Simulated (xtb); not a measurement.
# Run report: SiHBrClOF, frequency calculation

System: SiHBrClOF, SMILES O[Si](F)(Cl)Br.
Method: GFN2-xTB (xtb 6.7.1 later snapshot).

The geometry was optimised with GFN2-xTB.

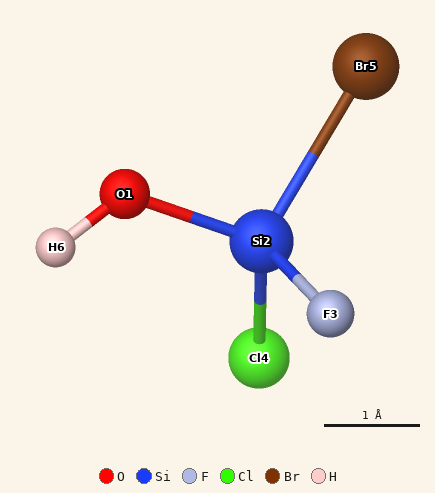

Figure 1. The input geometry (ball-and-stick view, seen at a tilt; atoms are numbered from 1 in the order of the input). Bond lengths as drawn: Br–Si 2.16 Å, Cl–Si 2.00 Å, F–Si 1.60 Å, H–O 0.95 Å and O–Si 1.60 Å.

### Input file (mol.coord)
```
$coord
     -1.022663086864      0.619697888049      2.092172484357  o
      0.288258823050     -0.053838297291     -0.551592158517  si
      3.009502237034     -1.255987571471     -0.012812343125  f
     -1.635444577296     -2.466886277609     -2.718541105625  cl
      0.978367906503      3.606769075983     -2.238739642583  br
     -1.538426038058     -0.570319344412      3.342396391148  h
$end
```

### File xtb.inp
```
$hess
   step=0.002
$end
```

Run on 1 thread of Arm Neoverse V1, 24 GiB of memory available, shared host.

Command:
```bash
xtb mol.coord --hess --input xtb.inp -c 0 --gfn2 > xtb.out
```

### Output
```
* xtb version 6.7.1
   ID    Z sym.   atoms
    1    8 o      1
    2   14 si     2
    3    9 f      3
    4   17 cl     4
    5   35 br     5
    6    1 h      6

           -------------------------------------------------
          |                Calculation Setup                |
           -------------------------------------------------

          program call               : xtb mol.coord --hess --input xtb.inp -c 0 --gfn2
          coordinate file            : mol.coord
          omp threads                :                     1

           -------------------------------------------------
          |                 G F N 2 - x T B                 |
           -------------------------------------------------

      * Hamiltonian:
        H0-scaling (s, p, d)           1.850000    2.230000    2.230000
        zeta-weighting                 0.500000
      * Dispersion:
        s8                             2.700000
        a1                             0.520000
        a2                             5.000000
        s9                             5.000000
      * Repulsion:
        kExp                           1.500000    1.000000
        rExp                           1.000000
      * Coulomb:
        alpha                          2.000000
        third order                    shell-resolved
        anisotropic                    true
        a3                             3.000000
        a5                             4.000000
        cn-shift                       1.200000
        cn-exp                         4.000000
        max-rad                        5.000000

          ...................................................
          :                      SETUP                      :
          :.................................................:
          :  # basis functions                  39          :
          :  # atomic orbitals                  36          :
          :  # shells                           14          :
          :  # electrons                        32          :
          :  max. iterations                   250          :
          :  Hamiltonian                  GFN2-xTB          :
          :  restarted?                      false          :
          :  GBSA solvation                  false          :
          :  PC potential                    false          :
          :  electronic temp.          300.0000000     K    :
          :  accuracy                    1.0000000          :
          :  -> integral cutoff          0.2500000E+02      :
          :  -> integral neglect         0.1000000E-07      :
          :  -> SCF convergence          0.1000000E-05 Eh   :
          :  -> wf. convergence          0.1000000E-03 e    :
          :  Broyden damping             0.4000000          :
          :  net charge                          0          :
          :  unpaired electrons                  0          :
          ...................................................

 iter      E             dE          RMSdq      gap      omega  full diag
   1    -19.8184730 -0.198185E+02  0.874E+00    8.29       0.0  T
   2    -19.9000440 -0.815710E-01  0.490E+00    6.84       1.0  T
   3    -19.9113497 -0.113057E-01  0.272E+00    7.35       1.0  T
   4    -19.9142444 -0.289471E-02  0.243E+00    6.55       1.0  T
   5    -19.9243062 -0.100618E-01  0.110E+00    7.16       1.0  T
   6    -19.9272403 -0.293411E-02  0.765E-01    7.10       1.0  T
   7    -19.9288908 -0.165042E-02  0.409E-01    7.06       1.0  T
   8    -19.9292913 -0.400585E-03  0.221E-01    7.02       1.0  T
   9    -19.9293337 -0.423309E-04  0.157E-01    7.03       1.0  T
  10    -19.9293325  0.116281E-05  0.150E-01    7.10       1.0  T
  11    -19.9293984 -0.658976E-04  0.789E-02    7.06       1.0  T
  12    -19.9294127 -0.142854E-04  0.567E-02    7.06       1.0  T
  13    -19.9294259 -0.132067E-04  0.138E-02    7.07       2.9  T
  14    -19.9294266 -0.719538E-06  0.270E-03    7.08      15.1  T
  15    -19.9294266 -0.536239E-08  0.180E-03    7.08      22.7  T
  16    -19.9294266 -0.133663E-07  0.330E-04    7.08     123.9  T
  17    -19.9294266  0.411475E-09  0.331E-04    7.08     123.3  T

   *** convergence criteria satisfied after 17 iterations ***

         #    Occupation            Energy/Eh            Energy/eV
      -------------------------------------------------------------
         1        2.0000           -1.0876026             -29.5952
       ...           ...                  ...                  ...
        10        2.0000           -0.5254288             -14.2976
        11        2.0000           -0.5161261             -14.0445
        12        2.0000           -0.4849595             -13.1964
        13        2.0000           -0.4693931             -12.7728
        14        2.0000           -0.4689165             -12.7599
        15        2.0000           -0.4509770             -12.2717
        16        2.0000           -0.4492241             -12.2240 (HOMO)
        17                         -0.1892209              -5.1490 (LUMO)
        18                         -0.1655396              -4.5046
        19                         -0.1488726              -4.0510
        20                         -0.0997010              -2.7130
        21                         -0.0231121              -0.6289
       ...                                ...                  ...
        36                          1.1946394              32.5078
      -------------------------------------------------------------
                  HL-Gap            0.2600032 Eh            7.0750 eV
             Fermi-level           -0.3192225 Eh           -8.6865 eV

 SCC (total)                   0 d,  0 h,  0 min,  0.007 sec
 SCC setup                      ...        0 min,  0.000 sec (  0.770%)
 Dispersion                     ...        0 min,  0.000 sec (  0.254%)
 classical contributions        ...        0 min,  0.000 sec (  0.061%)
 integral evaluation            ...        0 min,  0.001 sec ( 12.181%)
 iterations                     ...        0 min,  0.005 sec ( 66.076%)
 molecular gradient             ...        0 min,  0.001 sec ( 19.639%)
 printout                       ...        0 min,  0.000 sec (  0.864%)

         :::::::::::::::::::::::::::::::::::::::::::::::::::::
         ::                     SUMMARY                     ::
         :::::::::::::::::::::::::::::::::::::::::::::::::::::
         :: total energy             -19.863202762917 Eh    ::
         :: gradient norm              0.000056652557 Eh/a0 ::
         :: HOMO-LUMO gap              7.075046226134 eV    ::
         ::.................................................::
         :: SCC energy               -19.929424575099 Eh    ::
         :: -> isotropic ES            0.057810104143 Eh    ::
         :: -> anisotropic ES         -0.007057305255 Eh    ::
         :: -> anisotropic XC         -0.027843165232 Eh    ::
         :: -> dispersion             -0.005215844120 Eh    ::
         :: repulsion energy           0.066221812181 Eh    ::
         :: add. restraining           0.000000000000 Eh    ::
         :: total charge              -0.000000000000 e     ::
         :::::::::::::::::::::::::::::::::::::::::::::::::::::

           -------------------------------------------------
          |                Numerical Hessian                |
           -------------------------------------------------
step length          :   0.00200
SCC accuracy         :   0.30000
Hessian scale factor :   1.00000
frozen atoms in %    :   0.00000    0
RMS gradient         :   0.00006
estimated CPU  time      0.00 min

writing file <hessian>, containing the non-mass-weighted Hessian matrix in atomic units (Eₕ/Bohr²).

 projected vibrational frequencies (cm⁻¹)
eigval :       -0.00    -0.00    -0.00    -0.00    -0.00     0.00
eigval :      115.44   155.38   200.27   207.56   219.17   260.44
eigval :      434.07   566.92   749.69   838.17   974.02  3654.43
           -------------------------------------------------
          |                Property Printout                |
           -------------------------------------------------

    * Orbital Energies and Occupations

         #    Occupation            Energy/Eh            Energy/eV
      -------------------------------------------------------------
         1        2.0000           -1.0876028             -29.5952
       ...           ...                  ...                  ...
         4        2.0000           -0.7627350             -20.7551
         5        2.0000           -0.6765417             -18.4096
         6        2.0000           -0.6024502             -16.3935
         7        2.0000           -0.5589426             -15.2096
         8        2.0000           -0.5569193             -15.1545
         9        2.0000           -0.5455259             -14.8445
        10        2.0000           -0.5254285             -14.2976
        11        2.0000           -0.5161256             -14.0445
        12        2.0000           -0.4849590             -13.1964
        13        2.0000           -0.4693931             -12.7728
        14        2.0000           -0.4689165             -12.7599
        15        2.0000           -0.4509775             -12.2717
        16        2.0000           -0.4492247             -12.2240 (HOMO)
        17                         -0.1892188              -5.1489 (LUMO)
        18                         -0.1655366              -4.5045
        19                         -0.1488696              -4.0509
        20                         -0.0996999              -2.7130
        21                         -0.0231117              -0.6289
        22                         -0.0145378              -0.3956
        23                         -0.0133689              -0.3638
        24                         -0.0123323              -0.3356
        25                          0.0003040               0.0083
        26                          0.0136133               0.3704
        27                          0.0155781               0.4239
       ...                                ...                  ...
        36                          1.1946409              32.5078
      -------------------------------------------------------------
                  HL-Gap            0.2600058 Eh            7.0751 eV
             Fermi-level           -0.3192218 Eh           -8.6865 eV

     #   Z          covCN         q      C6AA      α(0)
     1   8          1.579    -0.432    21.530     6.261
     2  14          3.113     0.645   150.075    26.333
     3   9          0.707    -0.250    11.778     4.052
     4  17          0.811    -0.211   105.705    15.728
     5  35          0.840    -0.077   186.908    22.042
     6   1          0.808     0.326     0.648     1.264

 Mol. C6AA /au·bohr⁶  :       1975.754380
 Mol. C8AA /au·bohr⁸  :      97670.582321
 Mol. α(0) /au        :         75.681618

Wiberg/Mayer (AO) data.
largest (>0.10) Wiberg bond orders for each atom

 ---------------------------------------------------------------------------
     #   Z sym  total        # sym  WBO       # sym  WBO       # sym  WBO
 ---------------------------------------------------------------------------
     1   8      2.237 --     2      1.218     6      0.870
     2  14      4.515 --     1      1.218     5      1.143     3      1.073
                             4      1.070
     3   9      1.211 --     2      1.073
     4  17      1.239 --     2      1.070
     5  35      1.298 --     2      1.143
     6   1      0.894 --     1      0.870
 ---------------------------------------------------------------------------

Topologies differ in total number of bonds
Writing topology from bond orders to xtbtopo.mol

molecular dipole:
                 x           y           z       tot (Debye)
 q only:       -0.357       0.068       0.579
   full:       -0.927      -1.894       1.137       6.089
molecular quadrupole (traceless):
                xx          xy          yy          xz          yz          zz
Molecule has no symmetry elements
It seems to be the C1 point group
 q only:       -1.159       0.556      -1.475      -2.418      -2.936       2.633
  q+dip:        3.440      -1.475      -9.125      -0.040       6.133       5.685
   full:        3.159      -1.205      -9.064      -0.181       5.864       5.906

           -------------------------------------------------
          |               Frequency Printout                |
           -------------------------------------------------
 projected vibrational frequencies (cm⁻¹)
eigval :       -0.00    -0.00    -0.00    -0.00    -0.00     0.00
eigval :      115.44   155.38   200.27   207.56   219.17   260.44
eigval :      434.07   566.92   749.69   838.17   974.02  3654.43
 reduced masses (amu)
    1:     34.55    2:     19.29    3:     24.24    4:     20.55    5:     18.80    6:     27.99
    7:     12.86    8:      8.80    9:      1.36   10:      9.17   11:      6.76   12:     10.41
   13:     15.69   14:     12.68   15:      1.33   16:     10.43   17:     11.47   18:      1.07
 IR intensities (km·mol⁻¹)
    1:      1.82    2:      1.95    3:      0.32    4:      0.23    5:      0.56    6:      3.62
    7:     12.68    8:      8.38    9:     43.67   10:     38.99   11:     49.09   12:     96.98
   13:     35.81   14:     88.96   15:    311.82   16:    220.38   17:    193.83   18:     30.84
 Raman intensities (Ä⁴*amu⁻¹)
    1:      0.00    2:      0.00    3:      0.00    4:      0.00    5:      0.00    6:      0.00
    7:      0.00    8:      0.00    9:      0.00   10:      0.00   11:      0.00   12:      0.00
   13:      0.00   14:      0.00   15:      0.00   16:      0.00   17:      0.00   18:      0.00
 output can be read by thermo (or use thermo option).
 writing <g98.out> molden fake output.
 recommended (thermochemical) frequency scaling factor: 1.0
           -------------------------------------------------
          |             Thermodynamic Functions             |
           -------------------------------------------------

c1  symmetry found (for desy threshold:  0.10E+00) used in thermo

          ...................................................
          :                      SETUP                      :
          :.................................................:
          :  # frequencies                          12      :
          :  # imaginary freq.                       0      :
          :  linear?                             false      :
          :  only rotor calc.                    false      :
          :  symmetry                               c1      :
          :  rotational number                       1      :
          :  scaling factor                  1.0000000      :
          :  rotor cutoff                   50.0000000 cm⁻¹ :
          :  imag. cutoff                  -20.0000000 cm⁻¹ :
          :.................................................:

    mode    ω/cm⁻¹     T·S(HO)/kcal·mol⁻¹    T·S(FR)/kcal·mol⁻¹   T·S(vib)
   ------------------------------------------------------------------------
       1    115.44    -0.94674 ( 96.60%)    -0.80856 (  3.40%)    -0.94204
       2    155.38    -0.77676 ( 98.94%)    -0.72056 (  1.06%)    -0.77616
       3    200.27    -0.63525 ( 99.61%)    -0.64540 (  0.39%)    -0.63529
       4    207.56    -0.61568 ( 99.66%)    -0.63481 (  0.34%)    -0.61574
       5    219.17    -0.58613 ( 99.73%)    -0.61868 (  0.27%)    -0.58622
       6    260.44    -0.49458 ( 99.86%)    -0.56759 (  0.14%)    -0.49468
   ------------------------------------------------------------------------

   temp. (K)  partition function   enthalpy   heat capacity  entropy
                                   cal/mol     cal/K/mol   cal/K/mol   J/K/mol
 298.15  VIB   31.2                 2580.240     15.240     15.475
         ROT  0.430E+06              888.727      2.981     28.759
         INT  0.134E+08             3468.968     18.221     44.234
         TR   0.735E+26             1481.212      4.968     41.461
         TOT                        4950.1802    23.1890    85.6949   358.5476

       T/K    H(0)-H(T)+PV         H(T)/Eh          T*S/Eh         G(T)/Eh
   ------------------------------------------------------------------------
    298.15    0.788861E-02    0.269695E-01    0.407164E-01   -0.137469E-01
   ------------------------------------------------------------------------

         :::::::::::::::::::::::::::::::::::::::::::::::::::::
         ::                  THERMODYNAMIC                  ::
         :::::::::::::::::::::::::::::::::::::::::::::::::::::
         :: total free energy         -19.876949645442 Eh   ::
         ::.................................................::
         :: total energy              -19.863202763414 Eh   ::
         :: zero point energy           0.019080931233 Eh   ::
         :: G(RRHO) w/o ZPVE           -0.032827813261 Eh   ::
         :: G(RRHO) contrib.           -0.013746882028 Eh   ::
         :::::::::::::::::::::::::::::::::::::::::::::::::::::

           -------------------------------------------------
          | TOTAL ENERGY              -19.863202763414 Eh   |
          | TOTAL ENTHALPY            -19.836233217934 Eh   |
          | TOTAL FREE ENERGY         -19.876949645442 Eh   |
          | GRADIENT NORM               0.000055090297 Eh/α |
          | HOMO-LUMO GAP               7.075119084624 eV   |
           -------------------------------------------------

------------------------------------------------------------------------
------------------------------------------------------------------------
 total:
 *  cpu-time:     0 d,  0 h,  0 min,  0.170 sec
 * ratio c/w:     1.000 speedup
 SCF:
 *  cpu-time:     0 d,  0 h,  0 min,  0.008 sec
 * ratio c/w:     1.000 speedup
 analytical hessian:
 *  cpu-time:     0 d,  0 h,  0 min,  0.154 sec
 * ratio c/w:     1.000 speedup
```

### File vibspectrum
```
$vibrational spectrum
#  mode     symmetry     wave number   IR intensity    selection rules
#                         cm**(-1)      (km*mol⁻¹)        IR
     1                      -0.00         0.00000          -
     2                      -0.00         0.00000          -
     3                      -0.00         0.00000          -
     4                      -0.00         0.00000          -
     5                      -0.00         0.00000          -
     6                       0.00         0.00000          -
     7        a            115.44        12.67561         YES
     8        a            155.38         8.37547         YES
     9        a            200.27        43.67380         YES
    10        a            207.56        38.99259         YES
    11        a            219.17        49.08630         YES
    12        a            260.44        96.98011         YES
    13        a            434.07        35.80647         YES
    14        a            566.92        88.96243         YES
    15        a            749.69       311.81883         YES
    16        a            838.17       220.38245         YES
    17        a            974.02       193.82749         YES
    18        a           3654.43        30.83861         YES
$end
```

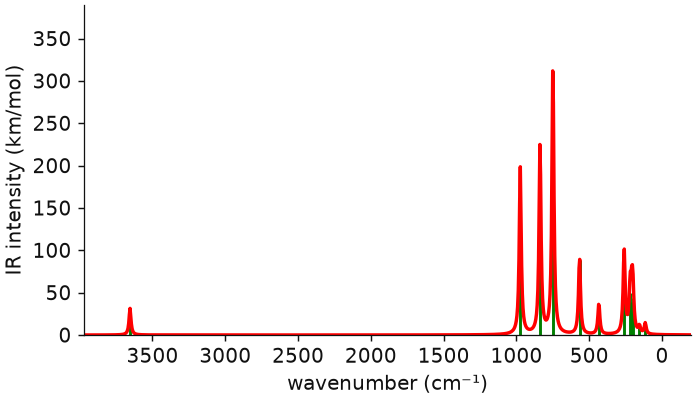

Figure 2. Harmonic infrared spectrum, unscaled: sticks (degenerate modes added up, dark ones marked on the axis) with a Lorentzian envelope of 16 cm⁻¹ full width, scaled to the tallest stick. 12 modes from 115 to 3654 cm⁻¹, none imaginary. The strongest line is at 750 cm⁻¹ (312 km/mol). All modes, in cm⁻¹ (km/mol): 115 (12.7), 155 (8.4), 200 (44), 208 (39), 219 (49), 260 (97), 434 (36), 567 (89), 750 (312), 838 (220), 974 (194), 3654 (31).

### Key numbers

| quantity | value |
| --- | --- |
| outcome | converged |
| electrons treated | 32 |
| total energy | −19.863203 hartree |
| dispersion energy | −0.005216 hartree |
| basis functions | 39 |
| HOMO | −12.22 eV |
| LUMO | −5.15 eV |
| zero-point energy | 0.019081 hartree |
| dipole moment | 6.09 D |
| wavenumbers, lowest and highest | 115 and 3654 cm⁻¹ |
| peak memory | 0.073 GiB |

### Remarks

Settings chosen away from the usual ones: method = gfn2-xtb; task = frequencies; x = {"hess_step": 0.002}; geo = {"prev": "A"}.
